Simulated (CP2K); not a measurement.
**BBr2Cl (dibromo(chloro)borane) at PM3**

What is the vertical singlet–triplet gap of BBr2Cl (dibromo(chloro)borane) at PM3? 

The calculation is run with CP2K 2026.2.

8 further runs of the same task are left out: 6 that didn't finish, 2 set aside as unsound or not needed.

## 1. The molecule

The species is BBr2Cl (4 atoms), meant as a singlet with charge 0. As SMILES, `ClB(Br)Br`. The coordinates come from a PBE0-D4/def2-TZVP relaxation.

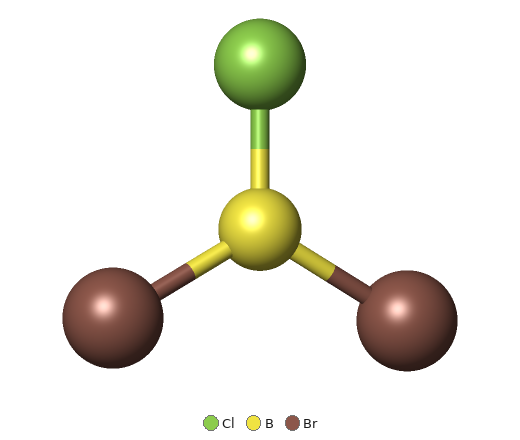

The structure, seen from a chosen angle (chlorine green, boron yellow, bromine brown).

## 2. The energy at PM3

gas.inp

```
&GLOBAL
   PROJECT_NAME gas
   RUN_TYPE ENERGY
   PRINT_LEVEL MEDIUM
&END

&FORCE_EVAL
   METHOD QS
   &DFT
      CHARGE 0
      MULTIPLICITY 1
      # Quickstep
      &QS
         METHOD PM3
         EPS_DEFAULT 1.0E-10
         &SE
            &COULOMB
               CUTOFF [angstrom] 50
               RC_RANGE [angstrom] 0
            &END
            &EXCHANGE
               CUTOFF [angstrom] 50
               RC_RANGE [angstrom] 0
            &END
         &END
      &END
      # no periodic images
      &POISSON
         PERIODIC NONE
         POISSON_SOLVER ANALYTIC
      &END
      &SCF
         SCF_GUESS ATOMIC
         EPS_SCF 1.0E-06
         MAX_SCF 150
         &DIAGONALIZATION
            ALGORITHM STANDARD
         &END
         &MIXING
            METHOD DIRECT_P_MIXING
            ALPHA 0.4
         &END
      &END
      # extra output
      &PRINT
         &MOMENTS
            PERIODIC F
            REFERENCE COM
            MAX_MOMENT 1
         &END
         &MO ON
            ENERGIES T
            OCCUPATION_NUMBERS T
            NDIGITS 6
            &EACH
               QS_SCF 0
            &END
            ADD_LAST NUMERIC
         &END
         &HIRSHFELD OFF
         &END
      &END
   &END
   &SUBSYS
      &CELL
         ABC [angstrom] 10.4 10.8 10.2
         PERIODIC NONE
      &END
      &COORD
         Cl     4.892635     4.015665     6.057850
         B      5.091115     5.621565     5.439330
         Br     6.379425     6.784335     6.209950
         Br     4.020575     6.220875     3.990050
      &END
   &END
&END
```

Command:

```console
$ OMP_NUM_THREADS=1 cp2k.psmp gas.inp > gas.out
```

Log:

```text
CP2K| version string:                                       CP2K version 2026.2
[...]
 GLOBAL| Method name                                                        CP2K
[...]
 GLOBAL| Run type                                                         ENERGY
[...]
                             - Atoms:                                          4
[...]
                             - Spherical basis functions:                     16
[...]
 Number of electrons:                                                         24
[...]
     1 P_Mix/Diag. 0.40E+00    0.0     0.62401486       -37.8141272017 -3.78E+01
[...]
    19 DIIS/Diag.  0.16E-06    0.0     0.00000025       -39.8445956658 -4.32E-12
  *** SCF run converged in    19 steps ***
  Core-core repulsion energy [eV]:                           1052.37944081400087
  Core Hamiltonian energy [eV]:                             -1798.03241284251567
  Two-electron integral energy [eV]:                         -677.14723048735050
  Electronic energy [eV]:                                   -2136.60602808619115
  Total energy [eV]:                                        -1084.22658727219005
  Atomic reference energy [eV]:                              1081.84532087233515
  Heat of formation [kcal/mol]:                               -54.91331206511616
[...]
 SE_DIPOLE| Moment [Debye]          0.11884072       0.96172449      -0.37039197
 SE_DIPOLE| Derivative [a.u.]       0.00000000       0.00000000       0.00000000
 ENERGY| Total FORCE_EVAL ( QS ) energy [hartree]            -39.844595665830390
[...]
```

Wall time 0.22 s (1 thread of Arm Neoverse V2, shared host).

## 3. The triplet

job.inp

```
&FORCE_EVAL
   METHOD Quickstep
   &DFT
      MULTIPLICITY 3
      UNRESTRICTED_KOHN_SHAM T
      &QS
         METHOD PM3
         EPS_DEFAULT 1.0E-10
         &SE
            &COULOMB
               CUTOFF [angstrom] 50
               RC_RANGE [angstrom] 0
            &END COULOMB
            &EXCHANGE
               CUTOFF [angstrom] 50
               RC_RANGE [angstrom] 0
            &END EXCHANGE
         &END SE
      &END QS
      # no periodic images
      &POISSON
         PERIODIC NONE
         POISSON_SOLVER ANALYTIC
      &END POISSON
      # self-consistent field
      &SCF
         SCF_GUESS ATOMIC
         EPS_SCF 1.0E-06
         MAX_SCF 150
         &DIAGONALIZATION
            ALGORITHM STANDARD
         &END DIAGONALIZATION
         &MIXING
            METHOD DIRECT_P_MIXING
            ALPHA 0.4
         &END MIXING
      &END SCF
      &PRINT
         &MOMENTS
            PERIODIC F
            REFERENCE COM
            MAX_MOMENT 1
         &END MOMENTS
         &MO ON
            ENERGIES T
            OCCUPATION_NUMBERS T
            NDIGITS 6
            &EACH
               QS_SCF 0
            &END EACH
            ADD_LAST NUMERIC
         &END MO
         &HIRSHFELD OFF
         &END HIRSHFELD
      &END PRINT
   &END DFT
   &SUBSYS
      # box in angstrom
      &CELL
         ABC 10.4 10.8 10.2
         PERIODIC NONE
      &END CELL
      &COORD
         Cl     4.892635     4.015665     6.057850
         B      5.091115     5.621565     5.439330
         Br     6.379425     6.784335     6.209950
         Br     4.020575     6.220875     3.990050
      &END COORD
   &END SUBSYS
&END FORCE_EVAL

&GLOBAL
   PROJECT_NAME job
   RUN_TYPE ENERGY
   PRINT_LEVEL MEDIUM
&END GLOBAL
```

Command:

```console
$ OMP_NUM_THREADS=1 cp2k.psmp job.inp > job.out
```

Log:

```text
CP2K| version string:                                       CP2K version 2026.2
[...]
 GLOBAL| Method name                                                        CP2K
[...]
 GLOBAL| Run type                                                         ENERGY
[...]
                             - Atoms:                                          4
[...]
                             - Spherical basis functions:                     16
[...]
 Number of electrons:                                                         13
[...]
     1 P_Mix/Diag. 0.40E+00    0.0     0.45000218       -37.8141272017 -3.78E+01
[...]
    23 DIIS/Diag.  0.21E-06    0.0     0.00000083       -39.7413541320 -3.42E-12
  *** SCF run converged in    23 steps ***
  Core-core repulsion energy [eV]:                           1052.37944081400087
  Core Hamiltonian energy [eV]:                             -1767.78576717090709
  Two-electron integral energy [eV]:                         -732.02183181848807
  Electronic energy [eV]:                                   -2133.79668308015107
  Total energy [eV]:                                        -1081.41724226615020
  Atomic reference energy [eV]:                              1081.84532087233515
  Heat of formation [kcal/mol]:                                 9.87172795587831
[...]
 SE_DIPOLE| Moment [Debye]          0.69095279       5.59062539      -2.15324953
 SE_DIPOLE| Derivative [a.u.]       0.00000000       0.00000000       0.00000000
 ENERGY| Total FORCE_EVAL ( QS ) energy [hartree]            -39.741354132035227
[...]
```

It took 0.24 s on 1 thread of Arm Neoverse V2, shared host.

## 4. Summary of results

Level: PM3.

| quantity | value |
| --- | --- |
| singlet: total energy | -39.84460 Eh |
| singlet: dipole moment | 1.04 D |
| singlet: HOMO energy | -11.90 eV |
| singlet: heat of formation | -54.9 kcal/mol |
| triplet: total energy | -39.74135 Eh |
| triplet: dipole moment | 6.03 D |
| triplet: HOMO energy (highest over α and β) | -9.26 eV |
| triplet: heat of formation | 9.9 kcal/mol |
| vertical energy of the triplet above the singlet | 2.809 eV |

At this shape the triplet lies 2.81 eV (65 kcal/mol) above the singlet.
